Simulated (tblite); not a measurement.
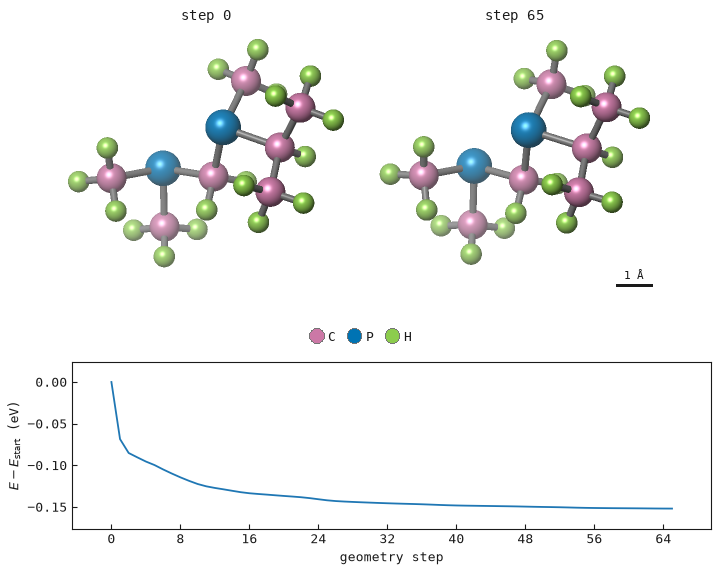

First and last geometry of a relaxation of C$_{7}$H$_{18}$P$_{2}$, with the history of the run. The picture is a ball-and-stick view, seen from a free direction.

These are results of tblite 0.8.0, GFN2-xTB geometry optimisation, gas phase, not measurements. 

Read the history and describe the run.

It converged. An H atom moves most after the best rigid fit: 0.28 Å. By element the largest moves are H 0.28 Å, C 0.15 Å, P 0.11 Å. Some distances before and after: C–H 1.077 → 1.099 Å, C–P 1.838 → 1.852 Å, C–P 1.869 → 1.882 Å, C–P 1.852 → 1.861 Å. Among the angles between lasting bonds that change: P–C–P 116.1° → 108.8°, P–C–H 111.1° → 107.9°, C–P–C 99.9° → 97.1°. Over 65 geometry steps the energy falls by 0.152 eV.

The GFN2-xTB geometry optimisation behind this (27 atoms in its input) took 0.71 s of wall time on one thread of Arm Neoverse V1, with a peak memory of 0.18 GiB. The host was shared with other jobs, which can slow a run.
